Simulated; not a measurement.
# Into the barrier: Pt/LiF/Pt

The density of states of Pt/LiF/Pt, layer by layer along the current (PBE). Dotted lines bound the barrier, the dashed one is the Fermi level; the scale's end colour stands for higher values too. The parts are Pt fcc (001) sqrt2 x sqrt2, LiF rock salt (001) sqrt2 x sqrt2 and Pt fcc (001) sqrt2 x sqrt2. To fit on one net, parts of the stack are strained in the plane by up to 2.5 %. Spin–orbit coupling is left out. The stack stands between vacuum, so its outermost layers are free surfaces.

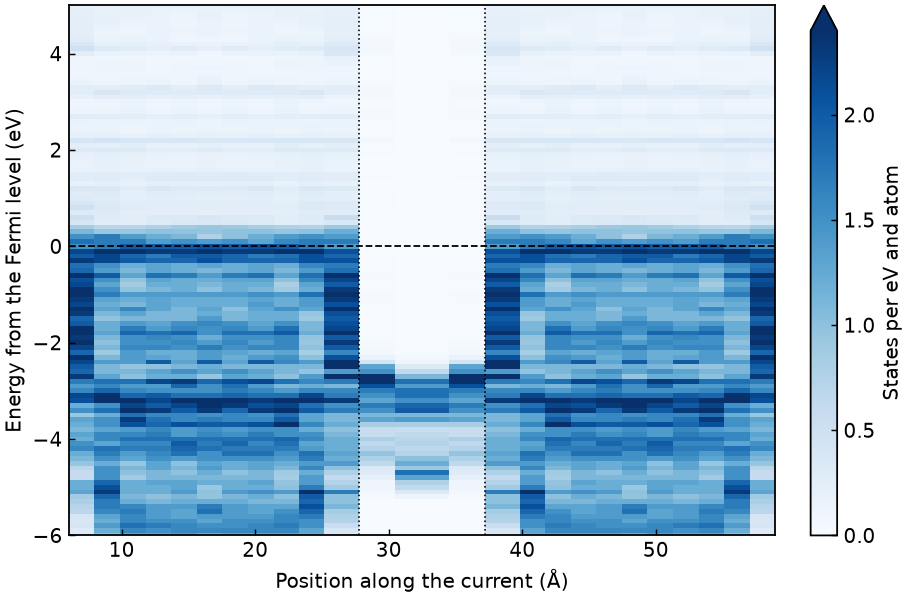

Within 0.15 eV of the Fermi level the layers inside both electrodes have about 1.9 states per eV and atom; the barrier's first layer has 0.011 (F/Li), its last one 0.011 (F/Li), and those between them about 0.00039. States of a metal reach a little way into an insulator beside it; here few of them are left in the middle.

Unless a measurement is named, the values are calculated.

Measured cost: 41 s on 1 × NVIDIA GB200 (shared by up to 2 runs) with 8 threads of Arm Neoverse V2, shared host (SCF, transmission and DOS, PBE, Li2Pt11F2, 60 atoms, k-mesh 8×8×1, cutoff 420 eV).
